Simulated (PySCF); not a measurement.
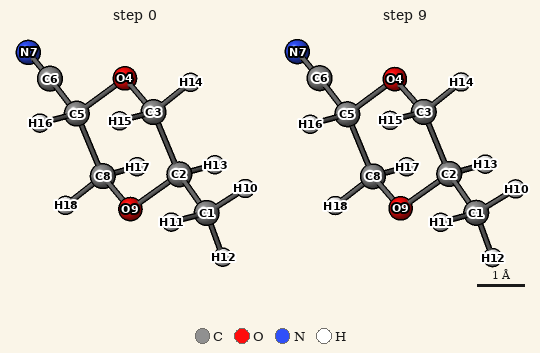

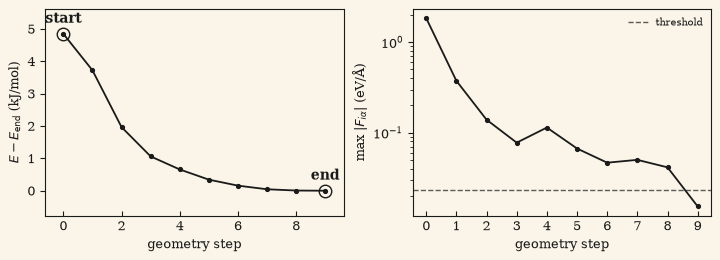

First and last geometry of a relaxation of C6H9NO2, with the history of the run. The picture is a ball-and-stick view, seen from a free direction.

The start comes from GFN2-xTB.

Level of theory: PySCF, PBE0-D3(BJ)/def2-SVP geometry optimisation, gas phase. 

What do the curves and the structures tell?

Answer. It converged. The largest move after the best rigid fit is that of H16, 0.028 Å. By element the largest moves are H 0.028 Å, N 0.027 Å, O 0.019 Å, C 0.018 Å. Among the contacts that change: C5–C6 1.448 → 1.463 Å, O4–C5 1.417 → 1.402 Å, C6–N7 1.142 → 1.156 Å, C2–C3 1.534 → 1.520 Å. After 9 geometry steps the energy has fallen by 4.85 kJ/mol. Largest force component: 1.8 eV/Å at the start, 0.015 eV/Å at the end.

| step | E − E(0), kJ/mol | largest force component, eV/Å |
| --- | --- | --- |
| 0 | 0.00 | 1.8461 |
| 1 | -1.13 | 0.3747 |
| 2 | -2.88 | 0.1393 |
| 3 | -3.79 | 0.0776 |
| 4 | -4.19 | 0.1141 |
| 5 | -4.51 | 0.0669 |
| 6 | -4.69 | 0.0466 |
| 7 | -4.80 | 0.0501 |
| 8 | -4.84 | 0.0414 |
| 9 | -4.85 | 0.0153 |

The PBE0-D3(BJ)/def2-SVP geometry optimisation behind this (18 atoms in its input) took 2.2 min of wall time on one thread (processor not recorded).
